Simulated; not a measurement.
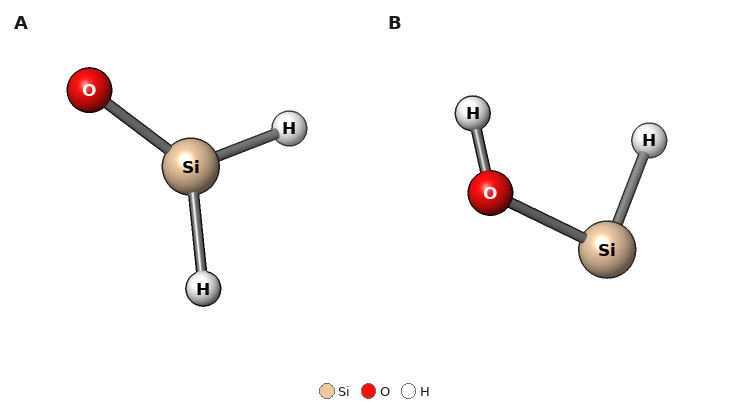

2 stationary structures of one formula. Geometries: PBE0-D4/def2-TZVP. Electronic energies: RHF-CCSD(T) (frozen core)/def2-TZVPP, without zero-point energy.

**Which structure is the most stable?**

B is lowest (Cs); A lies 6.5 kJ/mol above it (C2v, a minimum).

Give E(B) − E(A) in kJ/mol at these levels too: PBE0-D4/def2-TZVP; r2SCAN-D4/def2-TZVPP; RHF-CCSD(T) (frozen core)/def2-TZVPP; PBE-D4/def2-TZVPP; ωB97M-V/def2-TZVPP; B3LYP-D4/def2-TZVPP; PBE0-D4/def2-TZVPP.

| level | E(B) − E(A) (kJ/mol) |
| --- | --- |
| PBE0-D4/def2-TZVP | −6.1 |
| r2SCAN-D4/def2-TZVPP | +8.2 |
| RHF-CCSD(T) (frozen core)/def2-TZVPP | −6.5 |
| PBE-D4/def2-TZVPP | −0.3 |
| ωB97M-V/def2-TZVPP | −15.6 |
| B3LYP-D4/def2-TZVPP | −4.1 |
| PBE0-D4/def2-TZVPP | −9.3 |

Timing: 14 timed runs behind this (inputs of 4 atoms) took 0.6 to 13 s of wall time each (median 1.3 s), on 2 to 4 threads of Arm Neoverse V1 or Intel Xeon Platinum 8175M. The hosts were shared, so the times are rough. The program was a development build.
